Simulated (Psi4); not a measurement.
# C2H3S (SMILES C[C]=S) at UB3LYP/aug-cc-pVDZ

What is the vertical doublet–quartet gap of C2H3S at UB3LYP/aug-cc-pVDZ? 

Program for the calculation: Psi4 1.11.

2 further runs of the same task are left out: 2 set aside as unsound or not needed.

## 1. The molecule

The species is C2H3S (6 atoms), meant as a doublet with charge 0. SMILES: `C[C]=S`. The shape is that of a GFN2-xTB optimisation.

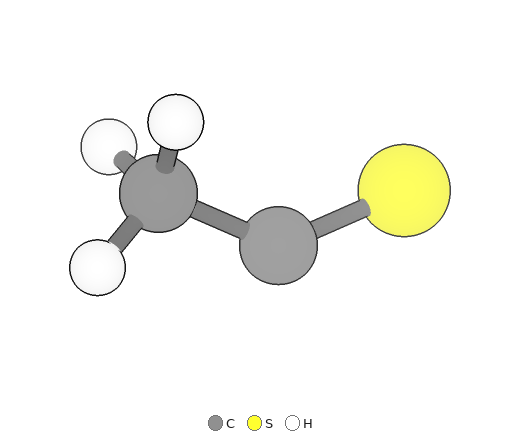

Viewed from a chosen angle; carbon grey, sulfur yellow, hydrogen white.

## 2. Energy and forces at UB3LYP/aug-cc-pVDZ

c2h3s.xyz

```xyz
6
C2H3S
C     -0.346380     0.309820    -0.233500
C      0.206870    -0.890160     0.383440
S      1.579630    -1.298300     1.037820
H     -1.386870     0.160740    -0.523040
H      0.233690     0.564840    -1.123230
H     -0.286940     1.153060     0.458510
```

c2h3s.py

```python
import psi4

psi4.set_memory(1600000000)
psi4.set_num_threads(1)
psi4.set_output_file('output.dat', False)

with open('c2h3s.xyz') as f:
    atoms = ''.join(f.readlines()[2:])
mol = psi4.geometry('0 2\n' + atoms + 'symmetry c1\nno_reorient\nno_com')

options = {'reference': 'uks', 'puream': True, 'e_convergence': 1e-09, 'd_convergence': 1e-08, 'scf_type': 'pk', 'dft_radial_points': 99, 'dft_spherical_points': 590, 'maxiter': 200}
psi4.set_options(options)

E, wfn = psi4.gradient('b3lyp/aug-cc-pVDZ', molecule=mol, return_wfn=True)
psi4.oeprop(wfn, 'QUADRUPOLE', 'DIPOLE', 'WIBERG_LOWDIN_INDICES')
print('gradient / Eh bohr^-1')
print(E.np.round(6))
print(f'energy = {wfn.energy():.10f} Eh')
for k, v in sorted(psi4.core.scalar_variables().items()):
    print(f'{k:45s} {v:18.10f}')
```

Started as:

```sh
$ python c2h3s.py
```

output.dat:

```text
[...]
  Running in c1 symmetry.
[...]
  Nuclear repulsion =   85.236476579974166
[...]
  Multiplicity = 2
[...]
  Nalpha       = 16
  Nbeta        = 15
[...]
    Number of basis functions: 100
[...]
   @UKS iter   1:  -475.69737416611594    1.48545e-02   9.13586e-03 ADIIS/DIIS
[...]
   @UKS iter  15:  -476.16284230173733   -3.18323e-12   8.36816e-09 DIIS
[...]
   @S^2 Observed:                7.555286750E-01
[...]
    Orbital Energies [Eh]
    ---------------------
    Alpha Occupied:
       1A    -88.896622     2A    -10.261450     3A    -10.217047
       4A     -7.958538     5A     -5.920703     6A     -5.918611
       7A     -5.916384     8A     -0.835710     9A     -0.741167
      10A     -0.536534    11A     -0.455864    12A     -0.453998
      13A     -0.420026    14A     -0.325631    15A     -0.316826
      16A     -0.193769
    Alpha Virtual:
      17A     -0.085516    18A     -0.010718    19A      0.021094
      20A      0.023174    21A      0.025383    22A      0.037620
      23A      0.075000    24A      0.078838    25A      0.081047
[...]
  @UKS Final Energy:  -476.16284230173733
   => Energetics <=
    Nuclear Repulsion Energy =             85.2364765799741662
    One-Electron Energy =                -822.7348219344437439
    Two-Electron Energy =                 291.6668573970394505
    DFT Exchange-Correlation Energy =     -30.3313543443071403
    Empirical Dispersion Energy =           0.0000000000000000
    VV10 Nonlocal Energy =                  0.0000000000000000
    Total Energy =                       -476.1628423017373279
[...]
  -Total Gradient:
     Atom            X                  Y                   Z
    ------   -----------------  -----------------  -----------------
       1        0.007819319163    -0.002060117127     0.002840987746
       2        0.001702937780     0.006284361017    -0.001077030026
       3       -0.010605914144     0.004790334914    -0.005807518286
       4        0.005393984035    -0.001437404501     0.002417752159
       5       -0.003536887483    -0.002097357669     0.005410720115
       6       -0.000773086391    -0.005476542033    -0.003785999539
[...]
 Multipole Moments:
 ------------------------------------------------------------------------------------
     Multipole            Electronic (a.u.)      Nuclear  (a.u.)        Total (a.u.)
 ------------------------------------------------------------------------------------
 L = 1.  Multiply by 2.5417464519 to convert [e a0] to [Debye]
 Dipole X            :        -43.7904873           43.4578427           -0.3326446
 Dipole Y            :         42.9304106          -42.2848897            0.6455208
 Dipole Z            :        -31.1851153           30.8346612           -0.3504542
 Magnitude           :                                                    0.8063298
 L = 2.  Multiply by 1.3450342976 to convert [e a0^2] to [Debye ang]
 Quadrupole XX       :       -173.2240610          153.4154261          -19.8086349
 Quadrupole XY       :        124.9827675         -124.9297828            0.0529847
[...]
```

Standard output:

```text
gradient / Eh bohr^-1
[[ 0.007819 -0.00206   0.002841]
 [ 0.001703  0.006284 -0.001077]
 [-0.010606  0.00479  -0.005808]
 [ 0.005394 -0.001437  0.002418]
 [-0.003537 -0.002097  0.005411]
 [-0.000773 -0.005477 -0.003786]]
energy = -476.1628423017 Eh
CURRENT ENERGY                                   -476.1628423017
CURRENT REFERENCE ENERGY                         -476.1628423017
DD SOLVATION ENERGY                                 0.0000000000
DFT FUNCTIONAL TOTAL ENERGY                      -476.1628423017
DFT TOTAL ENERGY                                 -476.1628423017
DFT VV10 ENERGY                                     0.0000000000
DFT XC ENERGY                                     -30.3313543443
GRID ELECTRONS ALPHA                               16.0000000929
GRID ELECTRONS BETA                                15.0000000736
GRID ELECTRONS TOTAL                               31.0000001665
NUCLEAR REPULSION ENERGY                           85.2364765800
ONE-ELECTRON ENERGY                              -822.7348219344
PCM POLARIZATION ENERGY                             0.0000000000
PE ENERGY                                           0.0000000000
SCF ITERATION ENERGY                             -476.1628423017
SCF ITERATIONS                                     15.0000000000
SCF TOTAL ENERGY                                 -476.1628423017
TWO-ELECTRON ENERGY                               291.6668573970
XC GRID RADIAL POINTS                              99.0000000000
XC GRID SPHERICAL POINTS                          590.0000000000
XC GRID TOTAL POINTS                           337366.0000000000
```

Run time: 70 s. Hardware: 1 thread of Intel Xeon Platinum 8259CL at 2.50GHz (Skylake/Cascade Lake), shared host; peak memory 0.81 GiB.

## 3. The quartet at the same level

input.dat

```
memory 1.6 GB

molecule {
  0 4
  C     -0.346380     0.309820    -0.233500
  C      0.206870    -0.890160     0.383440
  S      1.579630    -1.298300     1.037820
  H     -1.386870     0.160740    -0.523040
  H      0.233690     0.564840    -1.123230
  H     -0.286940     1.153060     0.458510
  symmetry c1
}

set {
  basis                aug-cc-pVDZ
  reference            uks
  puream               true
  e_convergence        1e-09
  d_convergence        1e-08
  scf_type             pk
  dft_radial_points    99
  dft_spherical_points 590
  maxiter              200
}

energy_value, wavefunction = gradient("b3lyp", return_wfn=True)
oeprop(wavefunction, "QUADRUPOLE", "WIBERG_LOWDIN_INDICES", "MAYER_INDICES")
```

Started as:

```sh
$ psi4 input.dat output.dat -n 1
```

output.dat:

```text
[...]
  Running in c1 symmetry.
[...]
  Nuclear repulsion =   85.236476579974166
[...]
  Multiplicity = 4
[...]
  Nalpha       = 17
  Nbeta        = 14
[...]
    Number of basis functions: 100
[...]
   @UKS iter   1:  -475.62593860851945    8.62901e-02   8.38188e-03 ADIIS/DIIS
[...]
   @UKS iter  18:  -476.03089174922053   -9.37348e-11   5.15259e-09 DIIS
[...]
   @S^2 Observed:                3.759073732E+00
[...]
  @UKS Final Energy:  -476.03089174922053
   => Energetics <=
    Nuclear Repulsion Energy =             85.2364765799741662
    One-Electron Energy =                -822.3643778819284762
    Two-Electron Energy =                 291.4723724056295282
    DFT Exchange-Correlation Energy =     -30.3753628528957158
    Empirical Dispersion Energy =           0.0000000000000000
    VV10 Nonlocal Energy =                  0.0000000000000000
    Total Energy =                       -476.0308917492205296
[...]
  -Total Gradient:
     Atom            X                  Y                   Z
    ------   -----------------  -----------------  -----------------
       1       -0.019914885149     0.000707949432    -0.005128331258
       2        0.127822376764    -0.013771910626     0.051457251594
       3       -0.118687083200     0.027891501235    -0.054099217877
       4        0.007118967826     0.002004547546     0.000996763335
       5       -0.000684068541    -0.005961137208     0.011302501868
       6        0.004345220471    -0.010867445172    -0.004530069333
[...]
 Multipole Moments:
 ------------------------------------------------------------------------------------
     Multipole            Electronic (a.u.)      Nuclear  (a.u.)        Total (a.u.)
 ------------------------------------------------------------------------------------
 L = 1.  Multiply by 2.5417464519 to convert [e a0] to [Debye]
 Dipole X            :          3.3359098           -3.5881840           -0.2522742
 Dipole Y            :         -3.6500179            3.9682864            0.3182685
 Dipole Z            :          2.5080755           -2.7117238           -0.2036482
 Magnitude           :                                                    0.4543233
 L = 2.  Multiply by 1.3450342976 to convert [e a0^2] to [Debye ang]
 Quadrupole XX       :       -112.0753944           92.9086832          -19.1667112
 Quadrupole XY       :         65.5453845          -66.1113588           -0.5659743
[...]
```

Run time: 73 s. Hardware: 1 thread of Intel Xeon Platinum 8259CL at 2.50GHz (Skylake/Cascade Lake), shared host; peak memory 0.81 GiB.

## 4. Summary of results

Level: UB3LYP/aug-cc-pVDZ.

| quantity | value |
| --- | --- |
| doublet: total energy | -476.16284 Eh |
| doublet: dipole moment | 2.05 D |
| doublet: HOMO energy (highest over α and β) | -5.27 eV |
| doublet: LUMO energy (lowest over α and β) | -2.33 eV |
| doublet: ⟨S²⟩ | 0.756 |
| doublet: largest force on an atom | 0.669 eV/Å |
| quartet: total energy | -476.03089 Eh |
| quartet: dipole moment | 1.15 D |
| quartet: HOMO energy (highest over α and β) | -4.36 eV |
| quartet: ⟨S²⟩ | 3.759 |
| quartet: largest force on an atom | 7.121 eV/Å |
| vertical energy of the quartet above the doublet | 3.591 eV |

At this shape the quartet lies 3.59 eV (83 kcal/mol) above the doublet. The largest force (doublet) is 0.67 eV/Å: the shape isn't a stationary point for this species at this level.
